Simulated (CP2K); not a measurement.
# PM3 run of CH6Sn (SMILES [CH3][SnH3])

What is the energy change on altering one bond length of CH6Sn at PM3? 

The results are computed with CP2K 2026.2.

2 further runs of the same task are left out: 1 that didn't finish, 1 set aside as unsound or not needed.

### Step 1. Starting point

CH6Sn: 8 atoms, total charge 0, spin state singlet. SMILES: `[CH3][SnH3]`. The shape is that of a PBE0-D4/def2-TZVP optimisation.

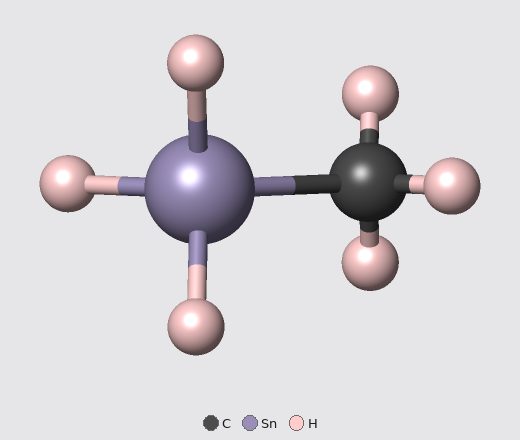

The structure, seen from a chosen angle (carbon dark grey, tin purple, hydrogen pink).

### Step 2. A single-point energy at PM3

molecule.pdb reads:

```
HETATM    1 C    MOL A   1       1.094   0.367  -0.111  1.00  0.00           C
HETATM    2 Sn   MOL A   1      -0.919  -0.329   0.082  1.00  0.00          SN
HETATM    3 H    MOL A   1       1.300   0.628  -1.149  1.00  0.00           H
HETATM    4 H    MOL A   1       1.789  -0.411   0.204  1.00  0.00           H
HETATM    5 H    MOL A   1       1.245   1.249   0.512  1.00  0.00           H
HETATM    6 H    MOL A   1      -2.012   0.887  -0.418  1.00  0.00           H
HETATM    7 H    MOL A   1      -1.157  -1.716  -0.888  1.00  0.00           H
HETATM    8 H    MOL A   1      -1.249  -0.732   1.710  1.00  0.00           H
END
```

molecule.inp reads:

```
&GLOBAL
  PROJECT molecule
  RUN_TYPE ENERGY
  PRINT_LEVEL MEDIUM
&END
&FORCE_EVAL
  METHOD Quickstep
  &DFT
    &QS
      METHOD PM3
      EPS_DEFAULT 1.0E-10
      &SE
        &COULOMB
          CUTOFF [angstrom] 50
          RC_RANGE [angstrom] 0
        &END
        &EXCHANGE
          CUTOFF [angstrom] 50
          RC_RANGE [angstrom] 0
        &END
      &END
    &END
    &POISSON
      PERIODIC NONE
      POISSON_SOLVER ANALYTIC
    &END
    &SCF
      SCF_GUESS ATOMIC
      EPS_SCF 1.0E-07
      MAX_SCF 40
      &OT
        MINIMIZER DIIS
        PRECONDITIONER FULL_SINGLE_INVERSE
      &END
      &OUTER_SCF
        EPS_SCF 1.0E-07
        MAX_SCF 8
      &END
    &END
    &PRINT
      &MOMENTS
        PERIODIC F
        REFERENCE COM
        MAX_MOMENT 1
      &END
      &MO_CUBES
        NLUMO 1
        NHOMO -1
        WRITE_CUBE F
      &END
      &HIRSHFELD OFF
      &END
    &END
  &END
  &SUBSYS
    &CELL
      ABC 11.8 11 10.9
      PERIODIC NONE
    &END
    &TOPOLOGY
      COORD_FILE_NAME molecule.pdb
      COORD_FILE_FORMAT PDB
      CONN_FILE_FORMAT OFF
      &CENTER_COORDINATES
      &END
    &END
  &END
&END
```

Run with:

```
OMP_NUM_THREADS=1 cp2k.psmp molecule.inp > molecule.out
```

The log of the run:

```text
CP2K| version string:                                       CP2K version 2026.2
 CP2K| Input file name                                              molecule.inp

 GLOBAL| Basis set file name                                           BASIS_SET
 GLOBAL| Potential file name                                           POTENTIAL
 GLOBAL| Coordinate file name                                       molecule.pdb
 GLOBAL| Method name                                                        CP2K
 GLOBAL| Project name                                                   molecule
 GLOBAL| Run type                                                         ENERGY
 GLOBAL| FFT library                                                       FFTW3
 GLOBAL| Diagonalization library                                       ScaLAPACK
 GLOBAL| Global print level                                               MEDIUM
 GLOBAL| Total number of message passing processes                             1
 GLOBAL| Number of threads for this process                                    1
 GLOBAL| CPU model name                                                  UNKNOWN

 CELL| Volume [angstrom^3]:                                          1414.820000
 CELL| Vector a [angstrom]:      11.800     0.000     0.000   |a| =    11.800000
 CELL| Vector b [angstrom]:       0.000    11.000     0.000   |b| =    11.000000
 CELL| Vector c [angstrom]:       0.000     0.000    10.900   |c| =    10.900000
 CELL| Angle (b,c), alpha [degree]:                                    90.000000
 CELL| Angle (a,c), beta  [degree]:                                    90.000000
 CELL| Angle (a,b), gamma [degree]:                                    90.000000
 CELL| Numerically orthorhombic:                                             YES
 CELL| Periodicity                                                          NONE

                                   2008 - 2015

 SEMIEMPIRICAL|                             Coulomb Integral cutoff/taper values
 SEMIEMPIRICAL| Cutoff [a.u.]                                             94.486
 SEMIEMPIRICAL| Taper  [a.u.]                                             94.486
 SEMIEMPIRICAL| Range  [a.u.]                                              0.000

 SEMIEMPIRICAL|                            Exchange Integral cutoff/taper values
 SEMIEMPIRICAL| Cutoff [a.u.]                                             94.486
 SEMIEMPIRICAL| Taper  [a.u.]                                             94.486
 SEMIEMPIRICAL| Range  [a.u.]                                              0.000

 ATOMIC KIND INFORMATION

  1. Atomic kind: C                                     Number of atoms:       1

     Orbital Basis Set                                             Carbon_STO-6G

       Number of orbital shell sets:                                           2
       Number of orbital shells:                                               2
       Number of primitive Cartesian functions:                               12
       Number of Cartesian basis functions:                                    4
       Number of spherical basis functions:                                    4
       Norm type:                                                              2

     AE Potential information for                                         Carbon
       Gaussian exponent of the core charge distribution:               3.373250
       Electronic configuration (s p d ...):                       2   2   0   0

  2. Atomic kind: SN                                    Number of atoms:       1

     Orbital Basis Set                                                Tin_STO-6G

       Number of orbital shell sets:                                           2
       Number of orbital shells:                                               2
       Number of primitive Cartesian functions:                               12
       Number of Cartesian basis functions:                                    4
       Number of spherical basis functions:                                    4
       Norm type:                                                              2

     AE Potential information for                                            Tin
       Gaussian exponent of the core charge distribution:               1.005986
       Electronic configuration (s p d ...):                       2   2   0   0

  3. Atomic kind: H                                     Number of atoms:       6

     Orbital Basis Set                                           Hydrogen_STO-6G

       Number of orbital shell sets:                                           1
       Number of orbital shells:                                               1
       Number of primitive Cartesian functions:                                6
       Number of Cartesian basis functions:                                    1
       Number of spherical basis functions:                                    1
       Norm type:                                                              2

     AE Potential information for                                       Hydrogen
       Gaussian exponent of the core charge distribution:              12.500000
       Electronic configuration (s p d ...):                       1   0   0   0

 MOLECULE KIND INFORMATION

 All atoms are their own molecule, skipping detailed information

 TOTAL NUMBERS AND MAXIMUM NUMBERS

  Total number of            - Atomic kinds:                                   3
                             - Atoms:                                          8
                             - Shell sets:                                    10
                             - Shells:                                        10
                             - Primitive Cartesian functions:                 60
                             - Cartesian basis functions:                     14
                             - Spherical basis functions:                     14

  Maximum angular momentum of the orbital basis functions:                     1

 MODULE QUICKSTEP: ATOMIC COORDINATES IN ANGSTROM

   Atom Kind Element         X             Y             Z       Z(eff)     Mass
      1    1 C     6      7.105500      6.100500      5.058500   4.0000  12.0107
      2    2 SN   50      5.092500      5.404500      5.251500   4.0000 118.7100
      3    3 H     1      7.311500      6.361500      4.020500   1.0000   1.0079
      4    3 H     1      7.800500      5.322500      5.373500   1.0000   1.0079
      5    3 H     1      7.256500      6.982500      5.681500   1.0000   1.0079
      6    3 H     1      3.999500      6.620500      4.751500   1.0000   1.0079
      7    3 H     1      4.854500      4.017500      4.281500   1.0000   1.0079
      8    3 H     1      4.762500      5.001500      6.879500   1.0000   1.0079

 SCF PARAMETERS         Density guess:                                    ATOMIC
                        --------------------------------------------------------
                        max_scf:                                              40
                        max_scf_history:                                       0
                        max_diis:                                              4
                        --------------------------------------------------------
                        eps_scf:                                        1.00E-07
                        eps_scf_history:                                0.00E+00
                        eps_diis:                                       0.00E+00
                        eps_eigval:                                     1.00E-05
                        --------------------------------------------------------
                        level_shift [a.u.]:                             0.000000
                        --------------------------------------------------------
                        Outer loop SCF in use
                        No variables optimised in outer loop
                        eps_scf                                         1.00E-07
                        max_scf                                                8
                        No outer loop optimization
                        step_size                                       5.00E-01

 PW_GRID| Information for grid number                                          1
 PW_GRID| Cutoff [a.u.]                                                      1.0
 PW_GRID| spherical cutoff:                                                   NO
 PW_GRID|   Bounds   1             -6       5                Points:          12
 PW_GRID|   Bounds   2             -4       4                Points:           9
 PW_GRID|   Bounds   3             -4       4                Points:           9
 PW_GRID| Volume element (a.u.^3)   9.823         Volume (a.u.^3)      9547.6787
 PW_GRID| Grid span                                                    FULLSPACE

 POISSON| Solver                                                        ANALYTIC
 POISSON| Periodicity                                                       NONE

 Extrapolation method: initial_guess

 Number of electrons:                                                         14
 Number of occupied orbitals:                                                  7
 Number of molecular orbitals:                                                 7

 Number of orbital functions:                                                 14
 Number of independent orbital functions:                                     14

 SCF WAVEFUNCTION OPTIMIZATION

  ----------------------------------- OT ---------------------------------------
  Minimizer      : DIIS                : direct inversion
                                         in the iterative subspace
                                         using   7 DIIS vectors
                                         safer DIIS on
  Preconditioner : FULL_SINGLE_INVERSE : inversion of
                                         H + eS - 2*(Sc)(c^T*H*c+const)(Sc)^T
  Precond_solver : DEFAULT
  stepsize       :    0.08000000                  energy_gap     :    0.08000000
  eps_taylor     :   0.10000E-15                  max_taylor     :             4
  ----------------------------------- OT ---------------------------------------

  Step     Update method      Time    Convergence         Total energy    Change
  ------------------------------------------------------------------------------
     1 OT DIIS     0.80E-01    0.0     0.38703607        -8.2397147918 -8.24E+00
     2 OT DIIS     0.80E-01    0.0     0.26240886        -9.1773312001 -9.38E-01
     3 OT DIIS     0.80E-01    0.0     0.21665168        -9.6097260355 -4.32E-01
     4 OT DIIS     0.80E-01    0.0     0.17659819        -9.9321627153 -3.22E-01
     5 OT DIIS     0.80E-01    0.0     0.10244162       -10.1406299629 -2.08E-01
     6 OT DIIS     0.80E-01    0.0     0.11565371       -10.1879685313 -4.73E-02
     7 OT DIIS     0.80E-01    0.0     0.09907980       -10.2452495272 -5.73E-02
     8 OT SD       0.80E-01    0.0     0.11722025       -10.2542757379 -9.03E-03
     9 OT SD       0.80E-01    0.0     0.11403931       -10.3472622413 -9.30E-02
    10 OT SD       0.80E-01    0.0     0.11652625       -10.4467583402 -9.95E-02
[... 26 lines of this table left out ...]
    37 OT DIIS     0.80E-01    0.0     0.00067078       -10.7160238677 -5.54E-06
    38 OT DIIS     0.80E-01    0.0     0.00024829       -10.7160274803 -3.61E-06
    39 OT DIIS     0.80E-01    0.0     0.00021469       -10.7160294592 -1.98E-06
    40 OT DIIS     0.80E-01    0.0     0.00012054       -10.7160302353 -7.76E-07

  Leaving inner SCF loop after reaching    40 steps.

  Core-core repulsion energy [eV]:                            481.87537720420340
  Core Hamiltonian energy [eV]:                              -407.41514920415699
  Two-electron integral energy [eV]:                         -732.11648030321498
  Electronic energy [eV]:                                    -773.47338935576443

  Total energy [eV]:                                         -291.59801215156108

  Atomic reference energy [eV]:                               292.65513954479775
  Heat of formation [kcal/mol]:                                24.37793874760553

  outer SCF iter =    1 RMS gradient =   0.12E-03 energy =        -10.7160302353

  ----------------------------------- OT ---------------------------------------
  Minimizer      : DIIS                : direct inversion
                                         in the iterative subspace
                                         using   7 DIIS vectors
                                         safer DIIS on
  Preconditioner : FULL_SINGLE_INVERSE : inversion of
                                         H + eS - 2*(Sc)(c^T*H*c+const)(Sc)^T
  Precond_solver : DEFAULT
  stepsize       :    0.08000000                  energy_gap     :    0.08000000
  eps_taylor     :   0.10000E-15                  max_taylor     :             4
  ----------------------------------- OT ---------------------------------------

  Step     Update method      Time    Convergence         Total energy    Change
  ------------------------------------------------------------------------------
     1 OT DIIS     0.80E-01    0.0     0.00014712       -10.7160306189 -3.84E-07
     2 OT DIIS     0.80E-01    0.0     0.00012391       -10.7160307750 -1.56E-07
     3 OT DIIS     0.80E-01    0.0     0.00004335       -10.7160311587 -3.84E-07
     4 OT DIIS     0.80E-01    0.0     0.00002438       -10.7160312013 -4.26E-08
     5 OT DIIS     0.80E-01    0.0     0.00001442       -10.7160312240 -2.27E-08
     6 OT DIIS     0.80E-01    0.0     0.00001038       -10.7160312331 -9.06E-09
     7 OT DIIS     0.80E-01    0.0     0.00000491       -10.7160312409 -7.87E-09
     8 OT DIIS     0.80E-01    0.0     0.00000402       -10.7160312413 -3.64E-10
     9 OT DIIS     0.80E-01    0.0     0.00000125       -10.7160312420 -7.03E-10
    10 OT DIIS     0.80E-01    0.0     0.00000053       -10.7160312420 -3.57E-11
    11 OT DIIS     0.80E-01    0.0     0.00000043       -10.7160312420 -2.88E-12
    12 OT DIIS     0.80E-01    0.0     0.00000009       -10.7160312421 -4.55E-12

  *** SCF run converged in    12 steps ***

  Core-core repulsion energy [eV]:                            481.87537720420340
  Core Hamiltonian energy [eV]:                              -407.44529905728268
  Two-electron integral energy [eV]:                         -732.05623538646603
  Electronic energy [eV]:                                    -773.47341675051575

  Total energy [eV]:                                         -291.59803954631229

  Atomic reference energy [eV]:                               292.65513954479775
  Heat of formation [kcal/mol]:                                24.37730700958365

  outer SCF iter =    2 RMS gradient =   0.90E-07 energy =        -10.7160312421
  outer SCF loop converged in   2 iterations or   52 steps

 POPULATION ANALYSIS

  # Atom   Element   Kind        Atomic population                    Net charge
       1      C         1                 4.122217                     -0.122217
       2      SN        2                 4.048509                     -0.048509
       3      H         3                 0.946938                      0.053062
       4      H         3                 0.946970                      0.053030
       5      H         3                 0.947027                      0.052973
       6      H         3                 0.996066                      0.003934
       7      H         3                 0.996173                      0.003827
       8      H         3                 0.996100                      0.003900
 # Total charge                          14.000000                      0.000000

 SE_DIPOLE| Dipole type                                             non-periodic
 SE_DIPOLE| Moment [a.u.]          -0.19989900      -0.06932996       0.01911843
 SE_DIPOLE| Moment [Debye]         -0.50809252      -0.17621917       0.04859420
 SE_DIPOLE| Derivative [a.u.]       0.00000000       0.00000000       0.00000000

 *** WARNING in qs_scf_post_se.F:140 :: Printing of MO cube files not ***
 *** implemented for Semi-Empirical method.                           ***

 ENERGY| Total FORCE_EVAL ( QS ) energy [hartree]            -10.716031242051471

 MEMORY| Estimated peak process memory [MiB]                                 138

 -------------------------------------------------------------------------------
 ----                             MULTIGRID INFO                            ----
 -------------------------------------------------------------------------------
 total grid count     :           930              cutoff [a.u.]            1.00

 -------------------------------------------------------------------------------
 -                                                                             -
 -                                T I M I N G                                  -
 -                                                                             -
 -------------------------------------------------------------------------------
 SUBROUTINE                       CALLS  ASD         SELF TIME        TOTAL TIME
                                MAXIMUM       AVERAGE  MAXIMUM  AVERAGE  MAXIMUM
 CP2K                                 1  1.0    0.003    0.003    0.388    0.388
 qs_energies                          1  2.0    0.000    0.000    0.380    0.380
 scf_env_do_scf                       1  3.0    0.000    0.000    0.378    0.378
 scf_env_do_scf_inner_loop           52  4.0    0.003    0.003    0.369    0.369
 qs_scf_new_mos                      52  5.0    0.000    0.000    0.333    0.333
 qs_scf_loop_do_ot                   52  6.0    0.000    0.000    0.333    0.333
 ot_scf_mini                         52  7.0    0.000    0.000    0.317    0.317
 dbcsr_multiply_generic            1044 10.2    0.018    0.018    0.288    0.288
 ot_mini                             52  8.0    0.000    0.000    0.218    0.218
 qs_ot_get_derivative                52  9.0    0.000    0.000    0.181    0.181
 make_m2s                          2088 11.2    0.008    0.008    0.118    0.118
 qs_ot_get_derivative_diag           39 10.0    0.001    0.001    0.112    0.112
 multiply_cannon                   1044 11.2    0.051    0.051    0.082    0.082
 qs_ot_get_p                         54  7.9    0.000    0.000    0.069    0.069
 make_images                       2088 12.2    0.023    0.023    0.063    0.063
 -------------------------------------------------------------------------------

 -------------------------------------------------------------------------------
```

Wall time 0.62 s (1 thread of Arm Neoverse V1, shared host).

(Continued in part 2 of 2.)
